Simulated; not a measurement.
# Calculations on CH3BFO

**1. Relaxation**

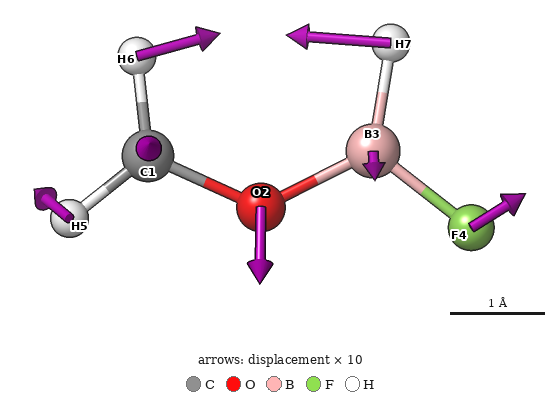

This is a relaxation of CH₃BFO (multiplicity 2). The starting structure is drawn; purple arrows show the displacements, magnified 10 times. The two geometries are superimposed by the best rigid fit.

A ball-and-stick model, seen face on.

The run was meant to prepare an end point of a later path (torsion) calculation, from a guessed geometry; whether the relaxed structure still is that end point isn't judged here.

Theory: UKS PBE-D4/6-31G* in the program. Set-up: collinear spin; force threshold 0.015 eV/Å; at most 40 steps.

**What did the optimiser do to the structure, and how much energy did it gain?**

H7 moves most after the best rigid fit: 0.11 Å. By element the largest moves are H 0.11 Å, O 0.09 Å, F 0.07 Å, C 0.06 Å, B 0.03 Å. Among the contacts that change: C1–O2 1.324 → 1.364 Å, B3–H7 1.175 → 1.205 Å, O2–B3 1.342 → 1.370 Å, C1–H6 1.076 → 1.093 Å. Bond angles that change, for instance: C1–O2–B3 128.3° → 122.9°, O2–B3–H7 126.4° → 122.6°, O2–B3–F4 114.7° → 116.7°. After 6 accepted moves (7 points after the start) the energy has fallen by 8.34 kJ/mol. The largest force component goes from 0.97 to 0.0068 eV/Å. The line search rejected the trial step at point 4 of the run, counted from 0.

**2. Relaxation**

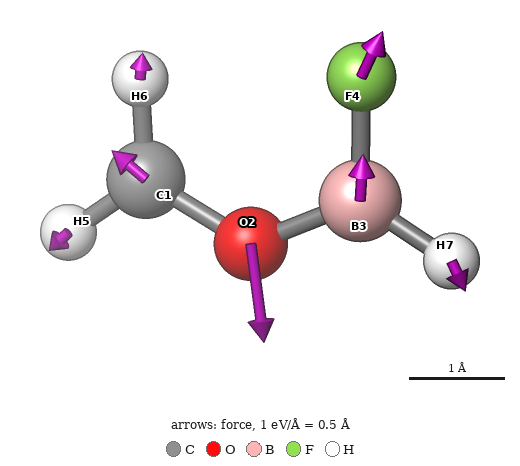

Starting geometry of CH3BFO (multiplicity 2) with the computed forces as purple arrows. The picture is a ball-and-stick view, seen at a tilt.

The run was meant to prepare an end point of a later path (torsion) calculation, from a guessed geometry; whether the relaxed structure still is that end point isn't judged here.

Computed with UKS PBE-D4/6-31G*.

Input file:
```yaml
crystal:
  periodic: [false, false, false]
  atoms:
    - { symbol: C, position_ang: [-0.85943, 0.88779, -0.11945] }
    - { symbol: O, position_ang: [-0.38382, -0.32996, -0.32899] }
    - { symbol: B, position_ang: [0.77838, -0.85307, 0.09014] }
    - { symbol: F, position_ang: [1.53532, -0.0258, 0.80564] }
    - { symbol: H, position_ang: [-1.81692, 1.10892, -0.54996] }
    - { symbol: H, position_ang: [-0.3018, 1.60728, 0.45471] }
    - { symbol: H, position_ang: [1.1664, -1.94305, -0.11541] }
magnetization:
  spin_polarized: true
  initial_magnetization: 1
basis:
  gaussian: { orbitals: "6-31G*" }
hamiltonian:
  xc: pbe
  dispersion: d4
relax:
  f_tol: 0.015
  max_steps: 40
```

Command:
```bash
dft run input.yaml --threads 1 --pin off --max-ram 2048MiB --backend cpu --events-out ev --progress --plain --runs-dir out
```

### Is this structure relaxed? If not, where do the atoms go?

It isn't relaxed: the largest force vector, on O2, is 2.14 eV/Å. The final displacements follow the starting forces only in part (cosine between the two patterns 0.78). The energy falls by 13.2 kJ/mol in 5 accepted moves (6 points after the start). The largest force component goes from 1.5 to 0.012 eV/Å. The line search rejected the trial step at point 3 of the run, counted from 0. The largest move after the best rigid fit is that of F4, 0.073 Å. Largest moves by element: F 0.073 Å, B 0.049 Å, H 0.047 Å, O 0.045 Å, C 0.018 Å. Near-neighbour distances that change, for instance: C1–O2 1.324 → 1.364 Å, O2–B3 1.342 → 1.371 Å, B3–H7 1.175 → 1.199 Å, C1–H5 1.073 → 1.088 Å. Bond angles that change, for instance: O2–B3–H7 126.4° → 118.4°, O2–B3–F4 114.7° → 120.4°, C1–O2–B3 128.3° → 123.8°.

**3. Path**

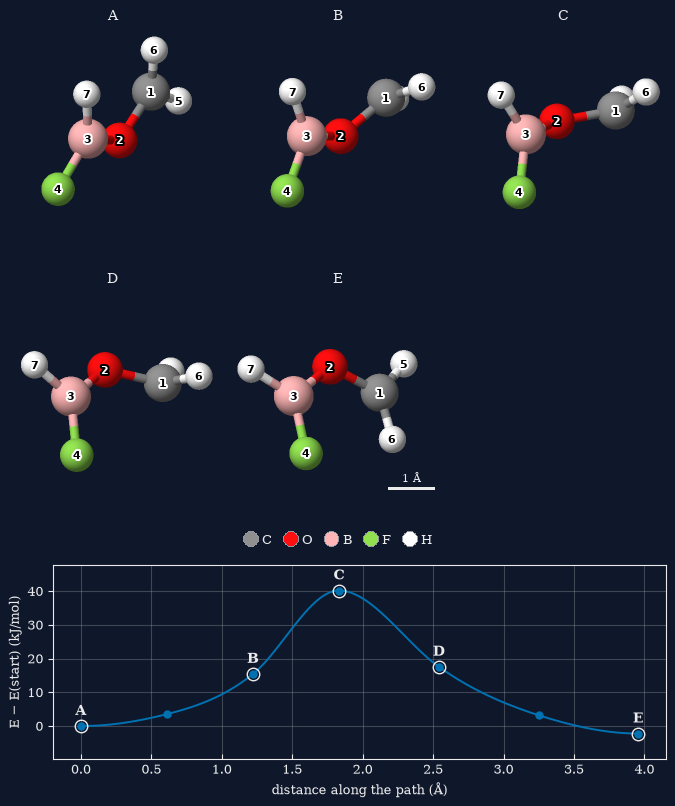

A nudged-elastic-band calculation for CH3BFO (multiplicity 2). Images are numbered from 0 (start) to 6 (end). Frames A to E are images 0, 2, 3, 4, 6. A ball-and-stick model, seen from a free direction.

Theory: UKS PBE-D4/6-31G* in the program. Set-up: 5 movable images; climbing image; force threshold 0.05 eV/Å; iteration limit 60; starting path through a guess of the saddle point.

What happens along the path, and what is the barrier?

Answer. The energy climbs by 40.2 kJ/mol to image 3 and then falls by 42.4 kJ/mol, so the end point sits at −2.2 kJ/mol. The motion is a rotation about the O2–B3 bond by about 180°. No bond forms or breaks between the ends. Bond angles that change up to the highest image, for instance: C1–O2–B3 122.9° → 137.1°, H5–C1–H6 124.1° → 121.2°. The band converged in 17 iterations. The largest component of the band force went from 200 to 0.033 eV/Å. The climbing image converged on the top of the path. Its vibrational analysis gives one imaginary mode (265i cm⁻¹), as a transition state must have.

Wall time of the runs: PBE-D4/6-31G* relaxation (2 runs, 7 atoms), 22 to 25 s each; PBE-D4/6-31G* vibrational analysis, 55 s; PBE-D4/6-31G* path search (7 atoms), 3.4 min. They ran on one thread of Arm Neoverse V1. Each time covers all that its run computed. The hosts were shared, and the program was a development build.
